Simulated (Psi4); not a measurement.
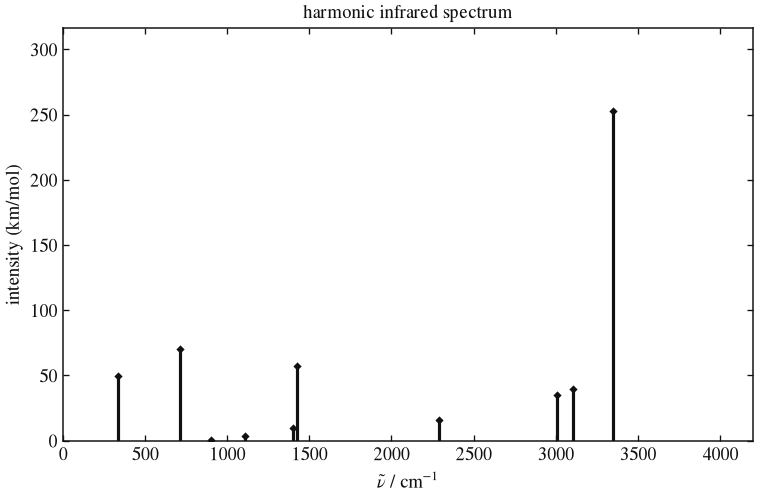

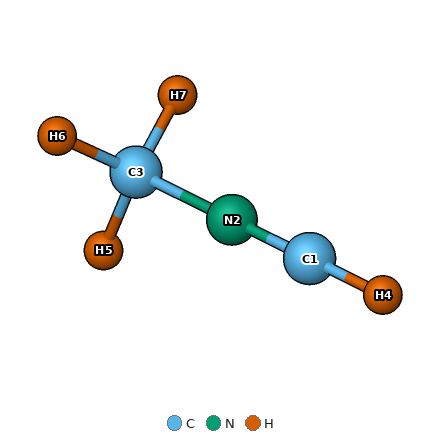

Infrared spectrum of C₂H₄N⁺, SMILES C#[N+]C. Unscaled harmonic wavenumbers and double-harmonic intensities, PBE/6-31G(d) (dispersion D3(BJ)) in Psi4 1.11, at a geometry relaxed at this level, isolated molecule. Modes within 2 cm⁻¹ of each other count as one line, with their intensities summed.

> Which lines are the most intense?

3345.9 cm⁻¹ (253.1 km/mol), 710.5 cm⁻¹ (70.0 km/mol) and 1425.7 cm⁻¹ (56.8 km/mol).

> List the modes.

| cm⁻¹ | km/mol |
| --- | --- |
| 337.5 (×2) | 49.2 |
| 710.5 (×2) | 70.0 |
| 903.2 | 0.2 |
| 1105.7 (×2) | 3.6 |
| 1401.8 | 9.3 |
| 1425.7 (×2) | 56.8 |
| 2288.9 | 16.0 |
| 3007.4 | 34.6 |
| 3105.9 (×2) | 39.3 |
| 3345.9 | 253.1 |

Known limits of this run: double-zeta basis.

Time and hardware: the Psi4 run behind this (7 atoms in its input) needed 2.5 min of wall time on one thread of AMD EPYC 7B13 (Zen 3). The command was `psi4 -i calc.dat -o calc.out -n 1`. The host was shared with other jobs, which can slow a run.
